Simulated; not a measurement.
CH₄FGaO₂: single-point calculation

- system: CH₄FGaO₂
- method: RKS PBE/def2-TZVPD

The geometry comes from this level: PBE0-D4/def2-TZVP.

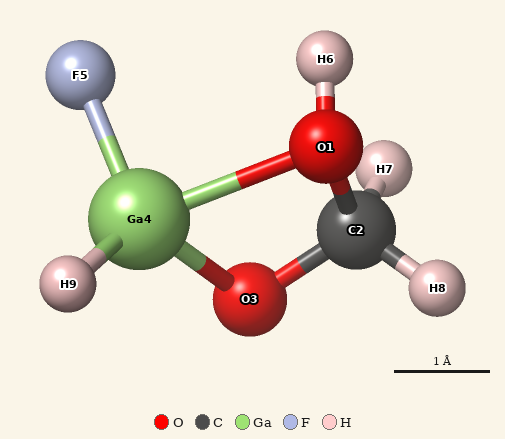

Fig. 1: The structure (ball-and-stick view, seen at a tilt; atoms are numbered from 1 in the order of the input). Sticks mark near contacts.

**What the run reported**

- outcome: refused by the program
- hardware: 4 threads of Intel Xeon @ 2.50GHz, 15 GiB of memory available, shared host

**What went wrong**

The input was spoiled on purpose: periodic. The program refused the input: “YAML parse error: error: line 2 column 3: crystal: missing field `lattice` (a structure is typed as `lattice` and `atoms`, a molecule's as `atoms` in Å alone, or read from a run's directory, `checkpoint`) --> <input>:2:3 | 1 | crystal: 2 | periodic: [true, true, true] | ^ crystal: missing field `lattice` (a structure …”

**Input**
```yaml
crystal:
  periodic: [true, true, true]
  atoms:
    - {symbol: O, position_ang: [0.529314, 0.487596, 0.786126]}
    - {symbol: C, position_ang: [0.705195, -0.883913, 0.259963]}
    - {symbol: O, position_ang: [-0.431873, -1.163017, -0.426187]}
    - {symbol: Ga, position_ang: [-1.238568, 0.496251, -0.387272]}
    - {symbol: F, position_ang: [-0.550285, 1.596320, -1.592273]}
    - {symbol: H, position_ang: [1.158382, 1.085578, 0.365079]}
    - {symbol: H, position_ang: [1.611996, -0.886777, -0.360623]}
    - {symbol: H, position_ang: [0.841034, -1.526488, 1.136498]}
    - {symbol: H, position_ang: [-2.625214, 0.794450, 0.218690]}
basis:
  gaussian: {orbitals: def2-TZVPD, fitting: {mean_field: cc-pVTZ-jkfit}}
hamiltonian: {xc: {name: PBE}}
output: {forces: true}
```

Command:
```bash
dft run in.yaml --threads 4 --pin off --events-out ev --progress --plain --max-ram 10444MiB
```

**Log**
```
Error: YAML parse error: error: line 2 column 3: crystal: missing field `lattice` (a structure is typed as `lattice` and `atoms`, a molecule's as `atoms` in Å alone, or read from a run's directory, `checkpoint`)
 --> <input>:2:3
  |
1 | crystal:
2 |   periodic: [true, true, true]
  |   ^ crystal: missing field `lattice` (a structure is typed as `lattice` and `atoms`, a molecule's as `atoms` in Å alone, or read from a run's directory, `checkpoint`)
3 |   atoms:
4 |     - {symbol: O, position_ang: [0.529314, 0.487596, 0.786126]}
  |
```

Run time: the run behind this (9 atoms in its input) lasted 0.05 s of wall time on 4 threads of Intel Xeon Platinum 8259CL. The machine was shared with other jobs. The program was a development build.
